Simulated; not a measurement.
**Nudged elastic band, with input and output: C2H6S2Si (part 2 of 2)**

The same run, continued: C2H6S2Si; RKS PBE/6-31G*. It belongs to a series of runs on one base structure; here: band between the two ends.

Geometry of the input (Å):
```
Si -1.7821  0.7185  1.3819
S  0.3756  0.8569  1.3012
C  0.6136  0.3542  -0.3968
C  1.4732  -0.6337  -0.7220
S  1.9643  -0.9271  -2.4022
H  -2.1859  1.3131  2.6962
H  -2.3880  1.4995  0.2525
H  -2.2621  -0.6994  1.2935
H  0.1047  0.9486  -1.1666
H  1.9758  -1.2234  0.0528
H  2.1762  -2.2643  -2.2699
```

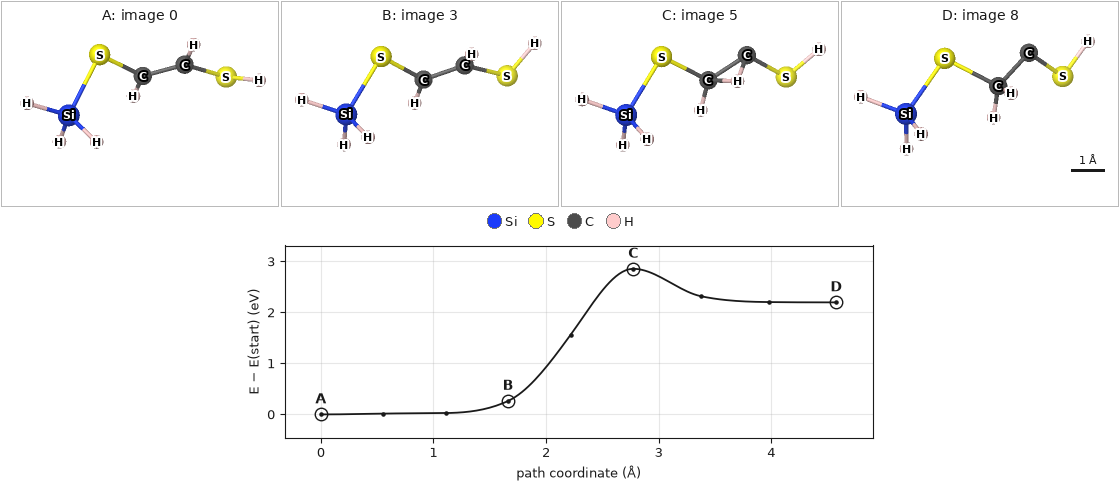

**Figure 1.** Images of the last band (counted from 0; ball-and-stick, seen at a tilt) above the energy along the path; the line is a cubic interpolation that uses the forces. The highest image is number 5, 2.857 eV above the start and 0.659 eV above the end (the climbing image); the end lies 2.198 eV above the start. The path is 4.58 Å long. The band converged in 21 iterations.

```
Total energy: -31698.99567679 eV, -1164.9166047711 hartree
Atom 0 at    -1.718464     0.790013     1.466420 Å, force    -0.002763     0.006103    -0.003996 eV/Å
Atom 1 at     0.440457     0.733391     1.260582 Å, force    -0.001729    -0.000575     0.006488 eV/Å
Atom 2 at     0.589400     0.047012    -0.404628 Å, force    -0.008354    -0.003332    -0.002702 eV/Å
Atom 3 at     1.795120    -0.605188    -0.749722 Å, force     0.007903    -0.009856    -0.005610 eV/Å
Atom 4 at     1.947483    -0.951429    -2.458043 Å, force    -0.002093     0.001955     0.006561 eV/Å
Atom 5 at    -1.970733     1.618602     2.685449 Å, force     0.000902     0.000364     0.000422 eV/Å
Atom 6 at    -2.334358     1.429604     0.256660 Å, force     0.000512    -0.000594    -0.000258 eV/Å
Atom 7 at    -2.315210    -0.574893     1.641241 Å, force     0.000723    -0.004119     0.000848 eV/Å
Atom 8 at    -0.201108     0.397479    -1.103650 Å, force     0.002084     0.001733    -0.001999 eV/Å
Atom 9 at     0.763705    -1.221665    -0.192431 Å, force     0.005584     0.006460     0.002810 eV/Å
Atom 10 at     3.069107    -1.719929    -2.381278 Å, force    -0.002769     0.001860    -0.002564 eV/Å
Dipole moment:    -0.452946    -0.095856    -0.055880 e Å
this run last wrote the band of iteration 21 to [file]
```

### The last band as extended XYZ (Å, eV, eV/Å)
```
11
Properties=species:S:1:pos:R:3:forces:R:3 image=0 energy=-31701.85220
Si   -1.7821    0.7185    1.3819    0.0001   0.0016  -0.0124
S     0.3756    0.8569    1.3012    0.0002  -0.0047   0.0026
C     0.6136    0.3542   -0.3968    0.0025   0.0019  -0.0084
C     1.4732   -0.6337   -0.7220    0.0022   0.0111   0.0083
S     1.9643   -0.9271   -2.4022   -0.0068   0.0026   0.0024
H    -2.1859    1.3131    2.6962    0.0049   0.0003  -0.0023
H    -2.3880    1.4995    0.2525   -0.0034  -0.0016   0.0027
H    -2.2621   -0.6994    1.2935   -0.0010   0.0013   0.0033
H     0.1047    0.9486   -1.1666    0.0071  -0.0146   0.0107
H     1.9758   -1.2234    0.0528   -0.0071   0.0024  -0.0053
H     2.1762   -2.2643   -2.2699    0.0012  -0.0003  -0.0014
11
Properties=species:S:1:pos:R:3:forces:R:3 image=1 energy=-31701.83575
Si   -1.7964    0.7419    1.4126   -0.0019   0.0004  -0.0032
S     0.3632    0.7709    1.3006    0.0015   0.0028  -0.0057
C     0.5747    0.3124   -0.4127   -0.0023   0.0080   0.0181
C     1.4135   -0.6797   -0.7749    0.0073   0.0020  -0.0151
S     1.8135   -1.0230   -2.4709    0.0075   0.0144   0.0048
H    -2.1449    1.3884    2.7184   -0.0016  -0.0060   0.0011
H    -2.3744    1.5329    0.2754   -0.0010  -0.0006   0.0012
H    -2.3645   -0.6453    1.3655    0.0052  -0.0043  -0.0044
H     0.0715    0.9437   -1.1553   -0.0016  -0.0001  -0.0026
H     1.9133   -1.2976   -0.0226    0.0048   0.0087   0.0021
H     2.5959   -2.1017   -2.2156   -0.0179  -0.0253   0.0037
11
Properties=species:S:1:pos:R:3:forces:R:3 image=2 energy=-31701.82542
Si   -1.8007    0.7615    1.4284   -0.0013  -0.0005  -0.0029
S     0.3569    0.7302    1.2920   -0.0031   0.0060   0.0039
C     0.5636    0.2656   -0.4204    0.0132  -0.0014   0.0164
C     1.3672   -0.7576   -0.7765   -0.0041   0.0096  -0.0126
S     1.6643   -1.1911   -2.4735   -0.0255  -0.0154   0.0012
H    -2.1120    1.4984    2.6950   -0.0080  -0.0108   0.0005
H    -2.3717    1.4922    0.2488   -0.0032   0.0046   0.0000
H    -2.4035   -0.6108    1.4814   -0.0008  -0.0036  -0.0124
H     0.0876    0.9127   -1.1664    0.0125   0.0096   0.0017
H     1.8327   -1.3966   -0.0196    0.0298   0.0123   0.0041
H     2.8810   -1.7615   -2.2686   -0.0093  -0.0105   0.0001
11
Properties=species:S:1:pos:R:3:forces:R:3 image=3 energy=-31701.58690
Si   -1.7769    0.7778    1.4653   -0.0502  -0.0235   0.0121
S     0.3638    0.6955    1.2415   -0.0988  -0.0642  -0.0017
C     0.4960    0.2230   -0.4694   -0.1157   0.0504  -0.0144
C     1.3688   -0.7466   -0.8126   -0.4714  -0.1893  -0.1243
S     1.8812   -1.0362   -2.4870   -0.1479  -0.1370  -0.1022
H    -2.0346    1.6248    2.6717   -0.0566  -0.0113   0.0208
H    -2.3672    1.4048    0.2369   -0.0321   0.0113   0.0110
H    -2.3623   -0.5885    1.6496   -0.0901  -0.0002   0.0075
H    -0.0880    0.7822   -1.2028    0.2359   0.5095  -0.0997
H     1.5457   -1.4867   -0.0376    0.9440  -0.1557   0.1143
H     3.0388   -1.7072   -2.2350   -0.1172   0.0101   0.1766
11
Properties=species:S:1:pos:R:3:forces:R:3 image=4 energy=-31700.28807
Si   -1.7407    0.7864    1.4685   -0.0825  -0.0113   0.0443
S     0.4071    0.7153    1.2416   -0.1803  -0.2042  -0.0700
C     0.5475    0.1978   -0.4509   -0.2178   0.8551  -0.2114
C     1.5615   -0.6666   -0.7664   -1.3809  -0.3990  -0.1283
S     1.9347   -0.9769   -2.4671   -0.0973  -0.1198  -0.1006
H    -1.9924    1.6277    2.6776   -0.0546   0.0085   0.0291
H    -2.3471    1.4095    0.2461    0.0021   0.0066  -0.0058
H    -2.3183   -0.5831    1.6530   -0.0620  -0.0058   0.0121
H    -0.1897    0.5682   -1.1612    0.1013   1.0529  -0.3259
H     1.1317   -1.4218   -0.0907    2.0435  -1.1889   0.5310
H     3.0711   -1.7135   -2.3297   -0.0714   0.0058   0.2256
11
Properties=species:S:1:pos:R:3:forces:R:3 image=5 energy=-31698.99564
Si   -1.7185    0.7900    1.4664   -0.0028   0.0061  -0.0040
S     0.4405    0.7334    1.2606   -0.0017  -0.0006   0.0065
C     0.5894    0.0470   -0.4046   -0.0084  -0.0033  -0.0027
C     1.7951   -0.6052   -0.7497    0.0079  -0.0099  -0.0056
S     1.9475   -0.9514   -2.4580   -0.0021   0.0020   0.0066
H    -1.9707    1.6186    2.6854    0.0009   0.0004   0.0004
H    -2.3344    1.4296    0.2567    0.0005  -0.0006  -0.0003
H    -2.3152   -0.5749    1.6412    0.0007  -0.0041   0.0008
H    -0.2011    0.3975   -1.1037    0.0021   0.0017  -0.0020
H     0.7637   -1.2217   -0.1924    0.0056   0.0065   0.0028
H     3.0691   -1.7199   -2.3813   -0.0028   0.0019  -0.0026
11
Properties=species:S:1:pos:R:3:forces:R:3 image=6 energy=-31699.53359
Si   -1.6666    0.8065    1.4612    0.0480   0.0101  -0.0189
S     0.4814    0.8133    1.2200    0.0383   0.0590  -0.0296
C     0.5713   -0.1403   -0.3721   -0.0085  -0.1740   0.0403
C     1.9429   -0.5298   -0.7761    0.1316   0.0544  -0.0198
S     1.9525   -0.9740   -2.4194    0.0142  -0.0192   0.0514
H    -1.9441    1.6325    2.6781    0.0241   0.0052  -0.0056
H    -2.3477    1.4104    0.2650   -0.0019   0.0034   0.0080
H    -2.2369   -0.5727    1.6559    0.0553   0.0146  -0.0102
H    -0.1631    0.2703   -1.1008    0.0515  -0.1093   0.0020
H     0.2983   -1.1936   -0.1255   -0.4564   0.0190   0.0614
H     3.1774   -1.5796   -2.4658    0.1036   0.1367  -0.0791
11
Properties=species:S:1:pos:R:3:forces:R:3 image=7 energy=-31699.64845
Si   -1.6420    0.8646    1.4493    0.0013   0.0087   0.0032
S     0.4847    0.8009    1.1109   -0.0052  -0.0045  -0.0041
C     0.4883   -0.3350   -0.3671    0.0033  -0.0114  -0.0016
C     1.9098   -0.6276   -0.7431   -0.0035  -0.0039   0.0008
S     2.0165   -0.9157   -2.4073    0.0022   0.0047   0.0004
H    -1.8380    1.7361    2.6500    0.0042   0.0048  -0.0005
H    -2.3901    1.4395    0.2791    0.0011   0.0028  -0.0004
H    -2.2012   -0.5054    1.7163    0.0026   0.0031   0.0010
H    -0.2144    0.0500   -1.1370   -0.0003  -0.0099  -0.0009
H     0.1076   -1.3230   -0.0304   -0.0143  -0.0101   0.0044
H     3.3442   -1.2414   -2.5002    0.0087   0.0158  -0.0023
11
Properties=species:S:1:pos:R:3:forces:R:3 image=8 energy=-31699.65438
Si   -1.6361    0.9018    1.4094    0.0026  -0.0032   0.0032
S     0.4904    0.6588    1.1580   -0.0039   0.0016  -0.0001
C     0.4775   -0.5003   -0.3036   -0.0141  -0.0029  -0.0018
C     1.9066   -0.6620   -0.7348    0.0105  -0.0016  -0.0207
S     1.9922   -0.7579   -2.4222    0.0106   0.0019   0.0173
H    -1.7905    1.8636    2.5462   -0.0014  -0.0025  -0.0036
H    -2.2879    1.4597    0.1751    0.0010  -0.0016   0.0040
H    -2.3230   -0.3931    1.7443    0.0016   0.0075  -0.0024
H    -0.2885   -0.1717   -1.0398    0.0017   0.0005   0.0011
H     0.1839   -1.5055    0.0645    0.0015  -0.0001   0.0026
H     3.3409   -0.9504   -2.5765   -0.0100   0.0004   0.0005
```

### Summary

| quantity | value |
| --- | --- |
| outcome | converged |
| highest image above the start | 2.857 eV |
| highest image above the end | 0.659 eV |
| wall time | 9 min (CPU time 17 min) |
| peak memory | 0.16 GiB |

### Notes

Whether the highest image is a saddle point, and of what order, was not checked.

Hardware used: 2 threads of Intel Xeon Platinum 8175M (Skylake/Cascade Lake). The host was shared with other jobs. The program was a development build.
